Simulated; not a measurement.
**Cu3H: from the start to rest**

Wanted: the geometry at rest of Cu3H (a borrowed structure type, volume estimated), relaxing cell and atoms, and its electronic structure there.

Computed, not measured: unnamed code, DFT, PBE, no spin polarisation, plane waves, PAW.

## 1. The system as given

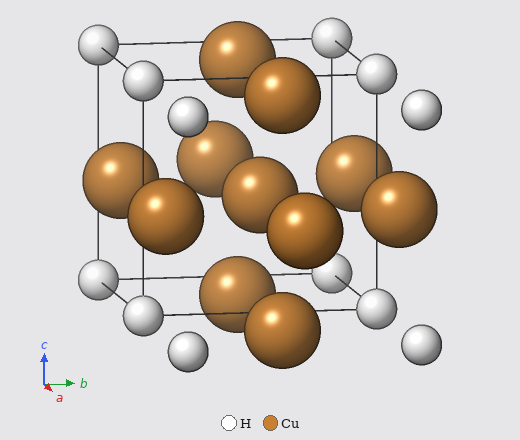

Viewed slightly off an axis; hydrogen white, copper orange. 2×1×1 cells are drawn.

It takes space group Pm-3m (No. 221, cubic). The conventional cell has a = 3.475 Å, b = 3.475 Å, c = 3.475 Å, α = 90.00°, β = 90.00°, γ = 90.00°. H (site symmetry m-3m) is surrounded by 12 Cu at 2.46 Å. Around Cu (site symmetry 4/mmm) lie 4 H at 2.46 Å and 8 Cu at 2.46 Å.

The coordinates stand in the input below.

The first density is read from a saved solution for the starting cell.

## 2. The relaxation

Contents of input.yaml:

```yaml
crystal:
  lattice:
    - [3.474879, 0.0, 0.0]
    - [0.0, 3.474879, 0.0]
    - [0.0, 0.0, 3.474879]
  atoms:
    - { symbol: H, position: [0.0, 0.0, 0.0] }
    - { symbol: Cu, position: [0.0, 0.5, 0.5] }
    - { symbol: Cu, position: [0.5, 0.0, 0.5] }
    - { symbol: Cu, position: [0.5, 0.5, 0.0] }
  symmetry: { tolerance: 0.0003 }
kpoints:
  mp_grid: { grid: [8, 8, 8], shift: [0, 0, 0] }
magnetization:
  spin_polarized: false
scf:
  occupations: { method: cold, width: 0.0235 }
  lower_state_search: "off"
hamiltonian:
  pseudopotentials: { kind: paw }
  xc: pbe
basis:
  ecutwfc: 420
  fft_grid_basis: typed
relax:
  max_steps: 80
  cell: { p_target: 0.0 }
  f_tol: 0.03
output:
  forces: true
  stress: true
  eigenvalues: true
  bader: true
  populations: true
  elf: true
  write_potential: true
  volumetric_format: npy
  dos:
    e_range: [-12, 8]
    de: 0.05
    projected: { site_lists: { Cu: [Cu], H: [H] } }
  write_density: true
checkpoint:
  read: saved_state
```

Command:

```
dft run input.yaml --threads 2 --pin off --max-ram 3584MiB --backend cpu --events-out ev --progress --plain --runs-dir out
```

Standard output:

```text
Warning: checkpoint.read: basis.xc_grid differs: saved 1, current 2 (points along each axis for each point of the dense box; where the key is left out runs that use forces, runs that use the stress, dielectric runs by a finite field, finite-displacement phonons, runs of phonons.displacement_patterns under a GGA or a meta-GGA, phonons by method: dfpt, dielectric runs by the response, runs on support functions, runs on PAW files under a meta-GGA or a hybrid on one, runs at kind: all_electron or under a hybrid on a GGA, runs under a text's formulas of a gradient, and runs on PAW files that evaluate rPW86 or Becke's exchange or LYP's correlation can take a finer level, which can go by the root key accuracy; a number is taken as typed: the saved number, typed, holds this deck to the state's level, where the deck is accepted there); the SCF iterates at this deck's level from the saved density; a trajectory continued from that state goes on on another energy surface; basis.xc_grid: 1, typed and accepted, keeps it on the saved one
Warning: RAYON_NUM_THREADS=2 ignored (pool sized by the plan → 2); use --threads N
Engine: dft, aarch64-unknown-linux-gnu
Pseudopotentials: kind: paw
Pseudopotential: H, paw, valence charge 1, recommended cutoff 420 eV (normal), H.paw
Pseudopotential: Cu, paw, valence charge 19, recommended cutoff 420 eV (normal), Cu.paw
Functional definition: PBE
  parameter kappa = 0.804
  parameter beta = 0.06672455060314922
  exchange = pbe_x(kappa = kappa, mu = beta*pi^2/3)
  correlation = pbe_c(beta = beta)
Crystal: 4 atoms, lattice volume = 41.958 Å³
Basis set: ecut = 420 eV, 799 PW (Γ), exchange–correlation on 48×48×48 points (8 copies of the dense FFT grid, shifted against one another)
Bands: 35, of which v1, the nominal top of the filled ones, is band 29 counted from 1 (28 counted from 0)
Symmetry: 48 space group operations
Space group: Pm-3m (ITA 221), of the structure as read, at distance tolerance 1.0e-3 Å
k-points: 35 of 512
Non-local potential: H, projectors of the file, l = 0: 2, l = 1: 1
Non-local potential: Cu, projectors of the file, l = 0: 3, l = 1: 2, l = 2: 3, l = 3: 1
PAW form: soft (Blöchl's): semilocal exchange-correlation on the pseudo side does not see the compensation charge
PAW one-centre angular grid: H, 110 points (default); XC on 64 Gauss nodes
PAW one-centre angular grid: Cu, 590 points (default); XC on 64 Gauss nodes
Initial density: read from a saved state, or passed on in memory by an earlier SCF of this step, an earlier step, the calling program or the single point that the run made first
Initial wavefunctions: pseudopotential atomic-orbital guess
Functional: x = pbe(κ = 0.804, μ = 0.2195149727645171), c = pbe(β = 0.06672455060314922)
iter 1 solved again at ethr=7.63e-7 eV; its pass at ethr=3.10e-3 eV (dr2=4.42e-4 eV) is discarded
SCF iter   1: F=—  HF=-19889.636238 eV  |F-HF|=—  |Δ(HF+E_count)|=         —  Δρ=1.28e-3  dr2=4.33e-4  ethr=7.63e-7  ⟨swp⟩=2.7  Hψ=6879  notcnv=0
preconditioner: auto → Kerker (q_TF=auto, 2.880 Å⁻¹)  [metal: Δε(μ)=0.077 eV  Ē_g=9.175 eV  σ=0.024 eV  W_gap=0.47  n_scr=18 (ndim 8)  ℏωp=33.4 eV  f_vac=0.000  D(μ)=5.49/eV (n_scr^D=80)]
SCF iter   2: F=—  HF=-19889.636383 eV  |F-HF|=—  |Δ(HF+E_count)|=   1.45e-4  S|Δr|=    0.00e0  Δρ=7.19e-4  dr2=1.29e-4  ethr=7.47e-7  ⟨swp⟩=1.0  Hψ=1226  notcnv=0
SCF iter   3: F=—  HF=-19889.636466 eV  |F-HF|=—  |Δ(HF+E_count)|=   8.31e-5  S|Δr|=    0.00e0  Δρ=4.49e-4  dr2=6.30e-5  ethr=2.22e-7  ⟨swp⟩=2.1  Hψ=1807  notcnv=0
SCF iter   4: F=—  HF=-19889.636444 eV  |F-HF|=—  |Δ(HF+E_count)|=   2.12e-5  S|Δr|=    0.00e0  Δρ=8.27e-5  dr2=1.39e-6  ethr=1.09e-7  ⟨swp⟩=2.0  Hψ=1735  notcnv=0
SCF iter   5: F=—  HF=-19889.636446 eV  |F-HF|=—  |Δ(HF+E_count)|=   1.72e-6  S|Δr|=    0.00e0  Δρ=3.08e-5  dr2=2.96e-7  ethr=2.39e-9  ⟨swp⟩=2.1  Hψ=1802  notcnv=0
SCF iter   6: F=-19889.636446 eV  HF=-19889.636446 eV  |F-HF|=3.93e-9  |Δ(HF+E_count)|=   3.63e-8  S|Δr|=    0.00e0  Δρ=4.79e-6  dr2=8.51e-9  ethr=1.72e-10  ⟨swp⟩=7.0  Hψ=7026  notcnv=0
SCF 1 converged in 6 iterations: F = -19889.636446 eV  dr2 = 8.51e-9
relax step   1: F+E_penalty+E_count = -19889.63644619 eV  Δ(F+E_penalty+E_count) = +0.000e0 eV  max|allowed force component| = 6.018e-29 eV/Å  Δτ_max = 0.0000 Å  P = +1.128 GPa  Ω = 41.958 Å³  (6 SCF iters, dr2 threshold 1.00e-7 eV, accepted)
Crystal: 4 atoms, lattice volume = 42.155 Å³
Initial density: handed on by an earlier stage of this run
Initial wavefunctions: those handed on with the density
iter 1 solved again at ethr=2.39e-6 eV; its pass at ethr=3.10e-3 eV (dr2=1.39e-3 eV) is discarded
SCF iter   1: F=—  HF=-19889.637604 eV  |F-HF|=—  |Δ(HF+E_count)|=         —  Δρ=2.27e-3  dr2=1.46e-3  ethr=2.39e-6  ⟨swp⟩=1.6  Hψ=4350  notcnv=0
preconditioner: auto → Kerker (q_TF=auto, 2.877 Å⁻¹)  [metal: Δε(μ)=0.008 eV  Ē_g=9.133 eV  σ=0.024 eV  W_gap=0.24  n_scr=18 (ndim 8)  ℏωp=33.3 eV  f_vac=0.000  D(μ)=4.70/eV (n_scr^D=80)]
SCF iter   2: F=—  HF=-19889.637389 eV  |F-HF|=—  |Δ(HF+E_count)|=   2.16e-4  S|Δr|=    0.00e0  Δρ=3.86e-4  dr2=7.05e-5  ethr=2.39e-6  ⟨swp⟩=2.7  Hψ=1736  notcnv=0
SCF iter   3: F=—  HF=-19889.637332 eV  |F-HF|=—  |Δ(HF+E_count)|=   5.63e-5  S|Δr|=    0.00e0  Δρ=2.99e-4  dr2=4.03e-5  ethr=1.22e-7  ⟨swp⟩=2.1  Hψ=1796  notcnv=0
SCF iter   4: F=—  HF=-19889.637326 eV  |F-HF|=—  |Δ(HF+E_count)|=   6.28e-6  S|Δr|=    0.00e0  Δρ=6.84e-5  dr2=1.20e-6  ethr=6.95e-8  ⟨swp⟩=2.5  Hψ=1710  notcnv=0
SCF iter   5: F=-19889.637328 eV  HF=-19889.637328 eV  |F-HF|=4.71e-8  |Δ(HF+E_count)|=   1.51e-6  S|Δr|=    0.00e0  Δρ=1.58e-5  dr2=1.43e-7  ethr=6.90e-10  ⟨swp⟩=8.4  Hψ=8577  notcnv=0
SCF 2 converged in 5 iterations: F = -19889.637328 eV  dr2 = 1.43e-7
  Residual-converged pass: ⟨swp⟩=1.0  Hψ=1365  notcnv=0  max |occ|·‖R‖ = 6.8e-9 eV (tolerance 1.0e-8 eV)  dr2=1.43e-7  dr2_onsite=3.26e-8  max |Δocc| = 2.4e-10
relax step   2: F+E_penalty+E_count = -19889.63732755 eV  Δ(F+E_penalty+E_count) = -8.814e-4 eV  max|allowed force component| = 1.308e-29 eV/Å  Δτ_max = 0.0000 Å  P = +0.625 GPa  Ω = 42.155 Å³  energy of the carried Pulay correction = -1.902e-4 eV  (5 SCF iters, dr2 threshold 4.00e-7 eV, accepted)
Crystal: 4 atoms, lattice volume = 42.401 Å³
iter 1 solved again at ethr=3.20e-6 eV; its pass at ethr=3.10e-3 eV (dr2=1.86e-3 eV) is discarded
SCF iter   1: F=—  HF=-19889.637950 eV  |F-HF|=—  |Δ(HF+E_count)|=         —  Δρ=2.62e-3  dr2=1.96e-3  ethr=3.20e-6  ⟨swp⟩=1.7  Hψ=4537  notcnv=0
preconditioner: auto → Kerker (q_TF=auto, 2.875 Å⁻¹)  [metal: Δε(μ)=0.016 eV  Ē_g=9.092 eV  σ=0.024 eV  W_gap=0.42  n_scr=18 (ndim 8)  ℏωp=33.3 eV  f_vac=0.000  D(μ)=3.58/eV (n_scr^D=32)]
SCF iter   2: F=—  HF=-19889.637650 eV  |F-HF|=—  |Δ(HF+E_count)|=   3.00e-4  S|Δr|=    0.00e0  Δρ=5.06e-4  dr2=1.19e-4  ethr=3.20e-6  ⟨swp⟩=2.6  Hψ=1778  notcnv=0
SCF iter   3: F=—  HF=-19889.637578 eV  |F-HF|=—  |Δ(HF+E_count)|=   7.23e-5  S|Δr|=    0.00e0  Δρ=3.66e-4  dr2=6.04e-5  ethr=2.06e-7  ⟨swp⟩=2.0  Hψ=1782  notcnv=0
SCF iter   4: F=—  HF=-19889.637568 eV  |F-HF|=—  |Δ(HF+E_count)|=   9.68e-6  S|Δr|=    0.00e0  Δρ=8.70e-5  dr2=1.93e-6  ethr=1.04e-7  ⟨swp⟩=2.4  Hψ=1670  notcnv=0
SCF iter   5: F=-19889.637571 eV  HF=-19889.637571 eV  |F-HF|=8.92e-8  |Δ(HF+E_count)|=   2.35e-6  S|Δr|=    0.00e0  Δρ=2.11e-5  dr2=2.55e-7  ethr=6.90e-10  ⟨swp⟩=8.4  Hψ=9397  notcnv=0
SCF 3 converged in 5 iterations: F = -19889.637571 eV  dr2 = 2.55e-7
```

(Continued in part 2 of 2.)

The run behind this (4 atoms in its input) took 12 s on 2 threads of Arm Neoverse V1, with a peak memory of 0.35 GiB. The host was shared with other jobs. The program was a development build.
